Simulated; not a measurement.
C2H7BSi: geometry relaxation

- system: C2H7BSi
- method: RKS PBE/6-31G*

It belongs to a series of runs on one base structure; here: end point A relaxed. Figures and captions count atoms from 1; the log counts them from 0 in places.

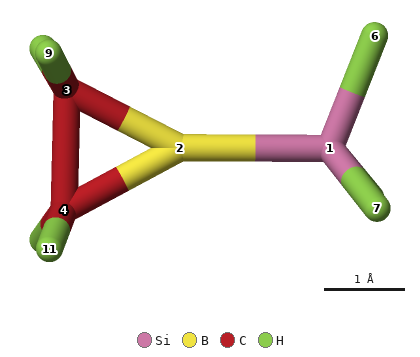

Figure 1. The input geometry (stick view, seen on its broad side; atoms are numbered from 1 in the order of the input).

**Results in brief**

```tsv
quantity	value
outcome	converged
total energy	−10731.1579 eV
mean-field energy	−10731.1579 eV
largest force (length of the vector) at the end	0.008 eV/Å
hardware	1 thread of Arm Neoverse V1, 24 GiB of memory available, shared host
wall time	25 s
peak memory	0.15 GiB
```

**The input**
```yaml
crystal:
  periodic: [false, false, false]
  atoms:
    - { symbol: Si, position_ang: [-0.8793, 1.485, -0.8137] }
    - { symbol: B, position_ang: [-0.0263, 0.016, -0.0177] }
    - { symbol: C, position_ang: [0.2933, -0.9463, 1.2106] }
    - { symbol: C, position_ang: [1.0425, -1.2404, -0.0649] }
    - { symbol: H, position_ang: [-1.7737, 1.05, -1.9474] }
    - { symbol: H, position_ang: [-1.7623, 2.2126, 0.1838] }
    - { symbol: H, position_ang: [0.0975, 2.4796, -1.3386] }
    - { symbol: H, position_ang: [-0.4795, -1.5918, 1.5049] }
    - { symbol: H, position_ang: [0.976, -0.4456, 2.0278] }
    - { symbol: H, position_ang: [0.5497, -2.1106, -0.598] }
    - { symbol: H, position_ang: [2.0275, -0.9654, -0.1263] }
basis:
  gaussian: { orbitals: "6-31G*" }
hamiltonian:
  xc: pbe
relax:
  f_tol: 0.02
  max_steps: 50
```

Run as:
```bash
dft run input.yaml --threads 1 --pin off --max-ram 2048MiB --backend cpu --events-out ev --progress --plain --runs-dir out
```

**Output**
```
The last accepted step is kept in [file] (removed where the run ends without a failure and the disk answers)
Engine: dft, aarch64-unknown-linux-gnu
Functional definition: PBE
  parameter kappa = 0.804
  parameter beta = 0.06672455060314922
  exchange = pbe_x(kappa = kappa, mu = beta*pi^2/3)
  correlation = pbe_c(beta = beta)
989 factors; their error is unknown
mean field evaluation 1: about -10723.0699 eV, gradient 5.4e1 eV
mean field evaluation 2: about -10672.0358 eV, gradient 1.2e2 eV
mean field evaluation 4: about -10730.3606 eV, gradient 8.5e0 eV
mean field evaluation 8: about -10730.5941 eV, gradient 3.1e-1 eV
mean field evaluation 16: about -10730.5008 eV, gradient 3.2e-4 eV
mean field -10730.50083079 eV, -394.3386321368 hartree, gradient 1.3e-5 eV, S^2 0.000000; 0 other end points of the search recorded, 0 dependent functions left out
the calculation of the forces begins
reference -10730.50086254 eV, -394.3386333036 hartree; 19, 19 occupied and 59, 59 virtual orbitals, 989 factors
relax step   1: F+E_penalty+E_count = -10730.50083079 eV  Δ(F+E_penalty+E_count) = +0.000e0 eV  max|allowed force component| = 5.024e0 eV/Å  Δτ_max = 0.0000 Å  (28 SCF iters, accepted)
these checks for a lower state are left out or cut short: starts, cluster_reference, orbital_swaps, neighbouring_geometries, increment
989 factors; their error is unknown
mean field -10731.03222648 eV, -394.3581605684 hartree, gradient 8.8e-6 eV, S^2 0.000000; 0 other end points of the search recorded, 0 dependent functions left out
the calculation of the forces begins
reference -10731.03225806 eV, -394.3581617289 hartree; 19, 19 occupied and 59, 59 virtual orbitals, 989 factors
relax step   2: F+E_penalty+E_count = -10731.03222648 eV  Δ(F+E_penalty+E_count) = -5.314e-1 eV  max|allowed force component| = 1.725e0 eV/Å  Δτ_max = 0.1052 Å  (29 SCF iters, accepted)
these checks for a lower state are left out or cut short: starts, cluster_reference, orbital_swaps, neighbouring_geometries, increment
989 factors; their error is unknown
mean field evaluation 32: about -10731.1266 eV, gradient 8.5e-6 eV
mean field -10731.12660451 eV, -394.3616288969 hartree, gradient 8.5e-6 eV, S^2 0.000000; 0 other end points of the search recorded, 0 dependent functions left out
the calculation of the forces begins
reference -10731.12663601 eV, -394.3616300545 hartree; 19, 19 occupied and 59, 59 virtual orbitals, 989 factors
relax step   3: F+E_penalty+E_count = -10731.12660451 eV  Δ(F+E_penalty+E_count) = -9.438e-2 eV  max|allowed force component| = 5.570e-1 eV/Å  Δτ_max = 0.2000 Å  (28 SCF iters, accepted)
these checks for a lower state are left out or cut short: starts, cluster_reference, orbital_swaps, neighbouring_geometries, increment
989 factors; their error is unknown
mean field -10731.11616576 eV, -394.3612452800 hartree, gradient 2.3e-5 eV, S^2 0.000000; 0 other end points of the search recorded, 0 dependent functions left out
the calculation of the forces begins
reference -10731.11619717 eV, -394.3612464344 hartree; 19, 19 occupied and 59, 59 virtual orbitals, 989 factors
relax step   4: F+E_penalty+E_count = -10731.11616576 eV  Δ(F+E_penalty+E_count) = +1.044e-2 eV  max|allowed force component| = 4.718e-1 eV/Å  Δτ_max = 0.1617 Å  (28 SCF iters, rejected (line search))
these checks for a lower state are left out or cut short: starts, cluster_reference, orbital_swaps, neighbouring_geometries, increment
989 factors; their error is unknown
mean field -10731.15541842 eV, -394.3626877884 hartree, gradient 2.4e-5 eV, S^2 0.000000; 0 other end points of the search recorded, 0 dependent functions left out
the calculation of the forces begins
reference -10731.15544992 eV, -394.3626889460 hartree; 19, 19 occupied and 59, 59 virtual orbitals, 989 factors
relax step   5: F+E_penalty+E_count = -10731.15541842 eV  Δ(F+E_penalty+E_count) = -2.881e-2 eV  max|allowed force component| = 5.742e-2 eV/Å  Δτ_max = 0.0546 Å  (28 SCF iters, accepted)
these checks for a lower state are left out or cut short: starts, cluster_reference, orbital_swaps, neighbouring_geometries, increment
989 factors; their error is unknown
mean field -10731.15774577 eV, -394.3627733169 hartree, gradient 2.4e-5 eV, S^2 0.000000; 0 other end points of the search recorded, 0 dependent functions left out
the calculation of the forces begins
reference -10731.15777719 eV, -394.3627744716 hartree; 19, 19 occupied and 59, 59 virtual orbitals, 989 factors
relax step   6: F+E_penalty+E_count = -10731.15774577 eV  Δ(F+E_penalty+E_count) = -2.327e-3 eV  max|allowed force component| = 3.095e-2 eV/Å  Δτ_max = 0.0522 Å  (28 SCF iters, accepted)
these checks for a lower state are left out or cut short: starts, cluster_reference, orbital_swaps, neighbouring_geometries, increment
989 factors; their error is unknown
mean field -10731.15785596 eV, -394.3627773664 hartree, gradient 2.4e-5 eV, S^2 0.000000; 0 other end points of the search recorded, 0 dependent functions left out
the calculation of the forces begins
reference -10731.15788737 eV, -394.3627785209 hartree; 19, 19 occupied and 59, 59 virtual orbitals, 989 factors
relax step   7: F+E_penalty+E_count = -10731.15785596 eV  Δ(F+E_penalty+E_count) = -1.102e-4 eV  max|allowed force component| = 7.492e-3 eV/Å  Δτ_max = 0.0059 Å  (29 SCF iters, accepted)
989 factors; their error is unknown
mean field evaluation 64: about -10731.1576 eV, gradient 3.4e-1 eV
```

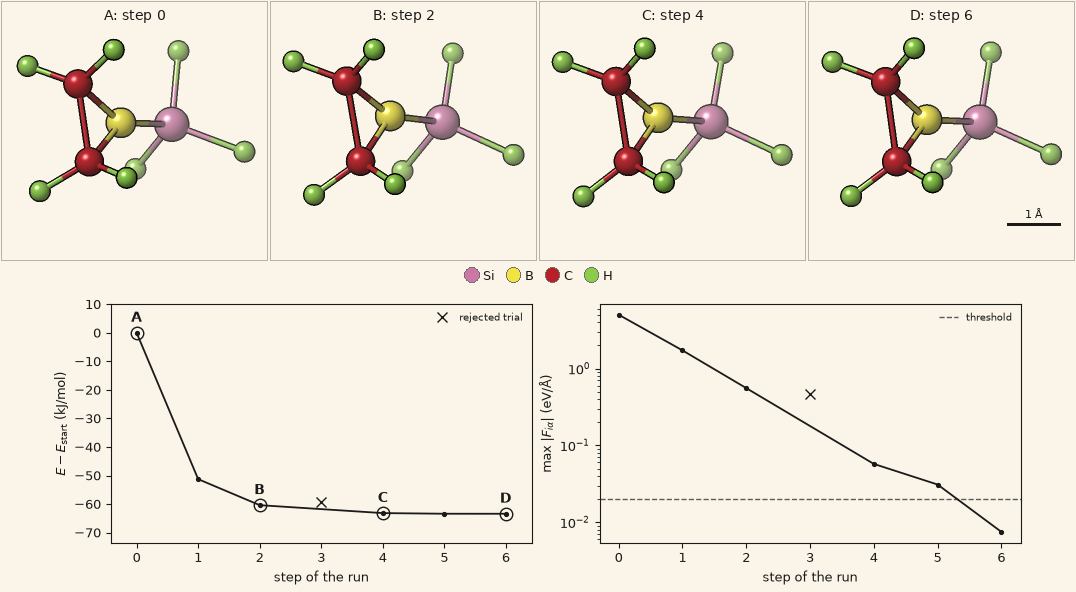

Figure 2. Frames of the relaxation (ball-and-stick view, seen at a tilt) above the curves, on which the letters mark them (the first geometry is step 0 here and step 1 in the log).

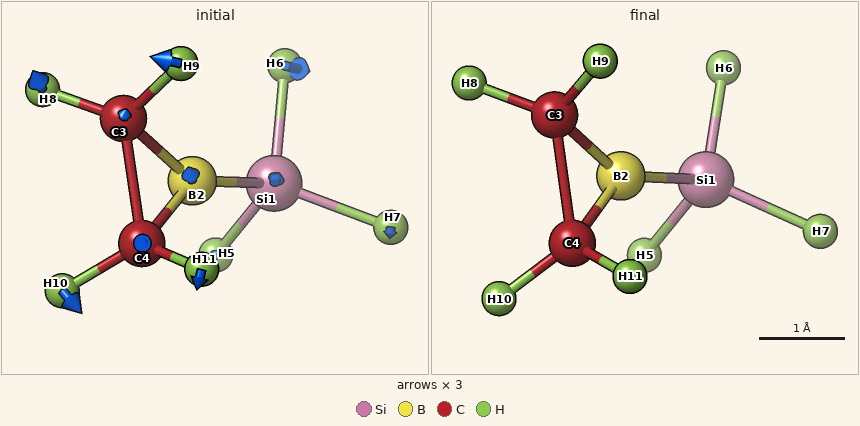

Figure 3. Before (left) and after (right) the relaxation, at one scale (ball-and-stick view, seen at a tilt). The blue arrows give the displacements, magnified 3 times. Over 6 geometry steps the energy falls by 63.4 kJ/mol. The largest force component goes from 5 to 0.0075 eV/Å. The line search rejected the trial step at point 3 (counted from 0) and went back. The largest move after the best rigid fit is that of H6, 0.17 Å. By element the largest moves are H 0.17 Å, C 0.09 Å, B 0.09 Å, Si 0.07 Å. Distances before and after: Si1–B2 1.876 → 1.990 Å, B2–C4 1.650 → 1.552 Å, C3–H9 1.177 → 1.098 Å, C4–H11 1.025 → 1.098 Å. Among the angles that change: H10–C4–H11 126.6° → 112.1°, B2–C4–H10 108.4° → 119.4°, C3–C4–H10 109.4° → 118.4°. (Atoms are counted from 1 in the order of the input.)

```
mean field -10731.15785596 eV, -394.3627773664 hartree, gradient 2.4e-5 eV, S^2 0.000000; 1 other end points of the search recorded, 0 dependent functions left out
the calculation of the forces begins
reference -10731.15788737 eV, -394.3627785209 hartree; 19, 19 occupied and 59, 59 virtual orbitals, 989 factors
Total energy: -10731.15788737 eV, -394.3627785209 hartree
Atom 0 at    -0.923661     1.535299    -0.796438 Å, force     0.001535    -0.003331     0.007492 eV/Å
Atom 1 at    -0.003291    -0.006586     0.061713 Å, force     0.001706    -0.003863    -0.002573 eV/Å
Atom 2 at     0.310507    -0.934939     1.260182 Å, force    -0.001196     0.000748     0.001354 eV/Å
Atom 3 at     0.973728    -1.201188    -0.099042 Å, force    -0.000489     0.000566    -0.004227 eV/Å
Atom 4 at    -1.762416     1.026492    -1.938674 Å, force    -0.003058    -0.000704    -0.003941 eV/Å
Atom 5 at    -1.818500     2.349324     0.094800 Å, force     0.002160    -0.001594     0.000080 eV/Å
Atom 6 at     0.100711     2.467031    -1.386652 Å, force     0.002526     0.003368    -0.002749 eV/Å
Atom 7 at    -0.455962    -1.637330     1.614503 Å, force    -0.001196    -0.001219     0.000200 eV/Å
Atom 8 at     0.937818    -0.561868     2.080933 Å, force     0.000143     0.001611     0.002958 eV/Å
Atom 9 at     0.655949    -2.083513    -0.670947 Å, force     0.000309     0.002552     0.001994 eV/Å
Atom 10 at     2.050517    -1.009622    -0.199879 Å, force    -0.002441     0.001866    -0.000588 eV/Å
Dipole moment:     0.097973    -0.160878     0.087205 e Å
```

**Trajectory as extended XYZ (Å, eV, eV/Å), 7 frames, from step=1 to step=7**
```
11
Properties=species:S:1:pos:R:3:forces:R:3 step=1 energy=-10730.50083
Si   -0.8793    1.4850   -0.8137   -1.2980   1.3667  -0.2265
B    -0.0263    0.0160   -0.0177    2.1745  -3.0363   1.3041
C     0.2933   -0.9463    1.2106    2.2985   3.0494   0.3612
C     1.0425   -1.2404   -0.0649   -5.0236  -0.1870  -0.5156
H    -1.7737    1.0500   -1.9474    0.0766  -0.0256  -0.0132
H    -1.7623    2.2126    0.1838    0.0517   0.0461  -0.2533
H     0.0975    2.4796   -1.3386    0.2022   0.1448  -0.1509
H    -0.4795   -1.5918    1.5049   -1.0638  -1.1578   0.9581
H     0.9760   -0.4456    2.0278   -1.5795  -0.9698  -0.9848
H     0.5497   -2.1106   -0.5980    1.2980   0.6579   0.0148
H     2.0275   -0.9654   -0.1263    2.8636   0.1117  -0.4939
11
Properties=species:S:1:pos:R:3:forces:R:3 step=2 energy=-10731.03223
Si   -0.9039    1.5080   -0.7828   -0.5288   0.6894  -0.2591
B    -0.0019   -0.0105    0.0054    1.0187  -1.5396   0.6511
C     0.3128   -0.9406    1.2304    0.3813   1.0452  -0.0324
C     1.0169   -1.2486   -0.0876   -1.7252   0.7005  -0.0228
H    -1.7571    1.0492   -1.9385    0.0237  -0.0289   0.0140
H    -1.8085    2.2955    0.1386    0.0878  -0.0838  -0.0756
H     0.0916    2.4804   -1.3488    0.0681   0.0255  -0.0254
H    -0.4515   -1.6238    1.5825   -0.2307  -0.2764   0.3275
H     0.9086   -0.4422    2.0399   -0.3825  -0.4928  -0.3846
H     0.5925   -2.1015   -0.6552    0.5761   0.1574   0.0944
H     2.0660   -1.0230   -0.1633    0.7116  -0.1966  -0.2870
11
Properties=species:S:1:pos:R:3:forces:R:3 step=3 energy=-10731.12660
Si   -0.9172    1.5438   -0.7997   -0.0553   0.0435   0.1408
B    -0.0105    0.0324    0.1269   -0.1964   0.0457  -0.3272
C     0.3024   -0.9469    1.2745    0.4474   0.0918   0.1537
C     0.9499   -1.1512   -0.1134    0.0404  -0.5570   0.1076
H    -1.7171    0.9772   -1.9470    0.0252   0.0257   0.0478
H    -1.8473    2.3603    0.0597    0.0364   0.0118  -0.0953
H     0.1165    2.4656   -1.3934   -0.0366  -0.0079   0.0161
H    -0.4498   -1.6613    1.6361    0.0067  -0.0164  -0.1225
H     0.9718   -0.6263    2.0855   -0.0902   0.0813   0.0520
H     0.6356   -2.0522   -0.6598   -0.1381   0.1599  -0.1677
H     2.0310   -0.9985   -0.2488   -0.0394   0.1216   0.1945
11
Properties=species:S:1:pos:R:3:forces:R:3 step=4 energy=-10731.11617 accepted=F
Si   -0.9418    1.5374   -0.7421    0.0916   0.0910  -0.4718
B    -0.0116   -0.0018    0.1057   -0.2033   0.2333   0.2494
C     0.3255   -0.9601    1.2715   -0.0677  -0.1040   0.0339
C     0.9657   -1.1814   -0.1033    0.1348  -0.0577  -0.0621
H    -1.7352    0.9826   -1.8971   -0.0108  -0.0378  -0.0119
H    -1.8715    2.4839   -0.0418    0.0136  -0.1563   0.2964
H     0.1066    2.4182   -1.3697    0.0484  -0.0059  -0.0057
H    -0.4175   -1.6896    1.6180   -0.0592   0.0258   0.0334
H     0.9687   -0.6091    2.0892    0.0165   0.0130  -0.0048
H     0.6335   -2.0338   -0.7098   -0.0099  -0.0516   0.0161
H     2.0430   -1.0031   -0.2000    0.0461   0.0502  -0.0728
11
Properties=species:S:1:pos:R:3:forces:R:3 step=5 energy=-10731.15542
Si   -0.9218    1.5373   -0.7900   -0.0154   0.0029  -0.0089
B    -0.0156    0.0064    0.0944    0.0574  -0.0437  -0.0037
C     0.3128   -0.9470    1.2696    0.0354   0.0370  -0.0038
C     0.9641   -1.1822   -0.1024   -0.0390  -0.0202   0.0078
H    -1.7365    0.9892   -1.9337   -0.0054   0.0285   0.0125
H    -1.8331    2.3722    0.0662    0.0124  -0.0073  -0.0156
H     0.1163    2.4495   -1.3891   -0.0202   0.0024   0.0074
H    -0.4392   -1.6627    1.6258   -0.0221  -0.0027   0.0097
H     0.9501   -0.5762    2.0867   -0.0321  -0.0344  -0.0483
H     0.6265   -2.0432   -0.6991    0.0346   0.0322   0.0566
H     2.0418   -1.0001   -0.2079   -0.0055   0.0054  -0.0137
11
Properties=species:S:1:pos:R:3:forces:R:3 step=6 energy=-10731.15775
Si   -0.9234    1.5356   -0.7971   -0.0011  -0.0060   0.0310
B    -0.0036   -0.0046    0.0648   -0.0117   0.0019   0.0014
C     0.3110   -0.9359    1.2614   -0.0011   0.0076  -0.0037
C     0.9718   -1.1986   -0.0998    0.0187  -0.0223   0.0050
H    -1.7589    1.0241   -1.9394   -0.0104  -0.0052  -0.0154
H    -1.8208    2.3500    0.0912    0.0016  -0.0005  -0.0006
H     0.1010    2.4669   -1.3858    0.0118   0.0117  -0.0092
H    -0.4536   -1.6403    1.6157   -0.0012   0.0070   0.0022
H     0.9414   -0.5645    2.0806   -0.0063   0.0008   0.0044
H     0.6512   -2.0800   -0.6715    0.0068   0.0054  -0.0055
H     2.0493   -1.0096   -0.1994   -0.0070  -0.0003  -0.0095
11
Properties=species:S:1:pos:R:3:forces:R:3 step=7 energy=-10731.15786
Si   -0.9237    1.5353   -0.7964    0.0015  -0.0033   0.0075
B    -0.0033   -0.0066    0.0617    0.0017  -0.0039  -0.0026
C     0.3105   -0.9349    1.2602   -0.0012   0.0007   0.0014
C     0.9737   -1.2012   -0.0990   -0.0005   0.0006  -0.0042
H    -1.7624    1.0265   -1.9387   -0.0031  -0.0007  -0.0039
H    -1.8185    2.3493    0.0948    0.0022  -0.0016   0.0001
H     0.1007    2.4670   -1.3867    0.0025   0.0034  -0.0027
H    -0.4560   -1.6373    1.6145   -0.0012  -0.0012   0.0002
H     0.9378   -0.5619    2.0809    0.0001   0.0016   0.0030
H     0.6559   -2.0835   -0.6709    0.0003   0.0026   0.0020
H     2.0505   -1.0096   -0.1999   -0.0024   0.0019  -0.0006
```
